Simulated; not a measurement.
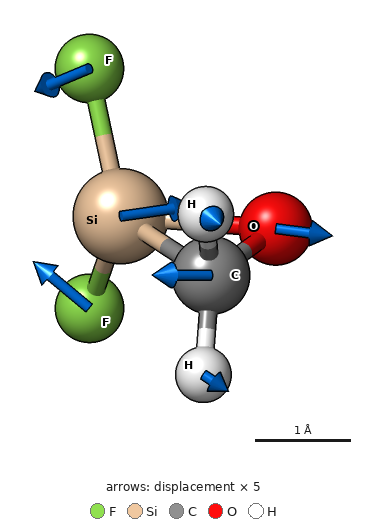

This is a relaxation of CH$_{2}$F$_{2}$OSi (coarse preliminary run). The starting structure is drawn; blue arrows show the displacements, 5 times their true length. The two geometries are superimposed by the best rigid fit.

The picture is a ball-and-stick view, seen from a free direction.

The start comes from a force field.

Level of theory: RKS PBE-D4/def2-SVP.

Input file:
```yaml
crystal:
  periodic: [false, false, false]
  atoms:
    - {symbol: F, position_ang: [0.856700, -1.161900, 1.647400]}
    - {symbol: Si, position_ang: [-0.024000, -0.790100, 0.324900]}
    - {symbol: F, position_ang: [-0.571800, -2.009400, -0.550900]}
    - {symbol: C, position_ang: [-0.130300, 0.923800, -0.263300]}
    - {symbol: O, position_ang: [0.934100, 0.146000, -0.669400]}
    - {symbol: H, position_ang: [-0.061800, 1.719500, 0.461400]}
    - {symbol: H, position_ang: [-0.941700, 1.104100, -0.995700]}
basis:
  gaussian: {orbitals: def2-SVP}
hamiltonian: {xc: pbe, dispersion: d4}
relax: {f_tol: 0.03, max_steps: 200}
```

Command:
```bash
dft run in.yaml --threads 2 --pin off --events-out ev --progress --plain --max-ram 4352MiB
```

**What happened in the run?**

Over 6 accepted moves (8 points after the start) the energy falls by 0.558 eV. The largest force component goes from 3.1 to 0.0034 eV/Å. The line search rejected the trial steps at points 3, 6 of the run, counted from 0. The largest moves after the best rigid fit, 0.17 Å, are those of Si2 and F3. By element the largest moves are Si 0.17 Å, F 0.17 Å, C 0.14 Å, O 0.12 Å, H 0.08 Å. Near-neighbour distances that change, for instance: C4–O5 1.379 → 1.546 Å, C4–H6 1.078 → 1.107 Å, Si2–F3 1.598 → 1.615 Å, F1–Si2 1.632 → 1.615 Å. Among the angles between lasting bonds that change: O5–C4–H6 124.4° → 112.2°, F3–Si2–O5 107.4° → 119.0°, F1–Si2–O5 107.5° → 119.0°. The run took 12 s on 2 threads of Arm Neoverse V2, on a shared host.
